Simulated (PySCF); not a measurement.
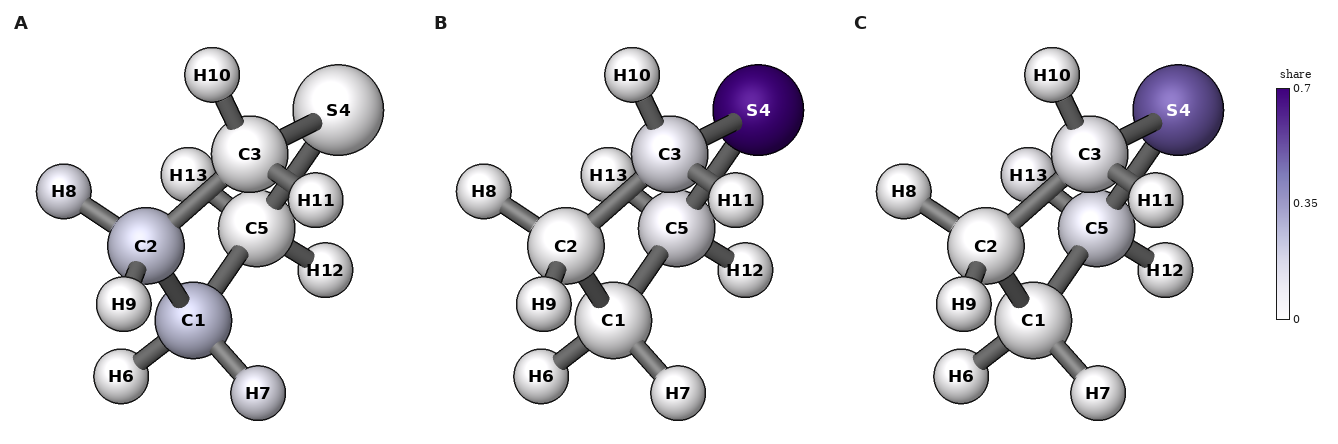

Each panel colours the atoms by their Löwdin share in one orbital (up to four of the largest shares; other atoms are shown as zero). Geometry: a frame of a GFN2-xTB molecular-dynamics simulation, not a minimum. Level of theory: PBE0/def2-SVPD (PySCF 2.14.0).

The panels show the HOMO−2, HOMO, LUMO, in some order. Which is which?

Answer. A: HOMO−2, −9.40 eV; C1 0.23, C2 0.21, H7 0.13, H8 0.13
B: HOMO, −6.10 eV; S4 0.70, C3 0.11, C5 0.09
C: LUMO, 0.51 eV; S4 0.51, C5 0.14, C3 0.06, H13 0.05

Time and hardware: the TDDFT PBE0/def2-SVPD run behind this (13 atoms in its input) needed 16 s (wall time) on one thread of Arm Neoverse V1, with a peak memory of 0.73 GiB. The host was shared with other jobs.
